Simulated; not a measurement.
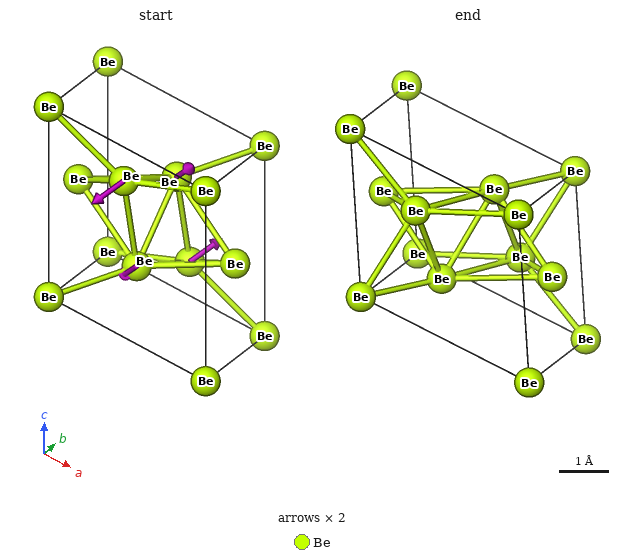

The structure of a crystal of Be (built on the Hg_14 type) (coarse preliminary run) before (left) and after (right) a relaxation, at one scale. The purple arrows give the displacements (the part carried along by the change of the cell is left out), magnified 2 times.

The picture is a ball-and-stick view of the cell of the calculation, seen slightly off an axis.

Case: Hg type (P2_1/c, No. 14).

Method: DFT PBE, scalar-relativistic, plane waves, PAW. Settings: plane-wave cutoff 420 eV; k-point mesh 6 × 4 × 6; occupations gaussian; smearing width 0.1 eV; no spin polarisation; cell and atoms relaxed; force threshold 0.04 eV/Å; at most 70 steps.

### What changed between the two?

The largest moves relative to the cell, 0.44 Å, are those of Be atoms. The drawn cell changes as follows: a 3.720 → 3.953 Å (+6.3 %), b 4.044 → 3.881 Å (−4.0 %), c 4.040 → 3.559 Å (−11.9 %), β 114.4° → 116.8°; the volume changes by −11.9 %. Near-neighbour distances that change, for instance: Be–Be 2.887 → 2.173 Å, Be–Be 2.677 → 2.151 Å, Be–Be 2.030 → 2.325 Å, Be–Be 2.114 → 2.226 Å. Bond angles that change, for instance: Be–Be–Be 61.4° → 64.7°, Be–Be–Be 118.6° → 115.3°. The space group (tolerance 0.01 Å) goes from P2_1/c (No. 14) to Cmce (No. 64). Over 9 accepted moves (11 points after the start) the energy falls by 1.972 eV per cell of the calculation. The largest force component goes from 0.58 to 0.00093 eV/Å. Pressure: 1.72 GPa at the start and 0.02 GPa at the end. The SCF was repeated twice at an unchanged geometry on a basis and grid sized afresh for the cell, which shifted the energy by 0.2 meV per cell of the calculation at most. The run took roughly 30 core-seconds on a shared host.

Limits of the set-up: the k-point mesh is coarse for a cell with partly filled bands.
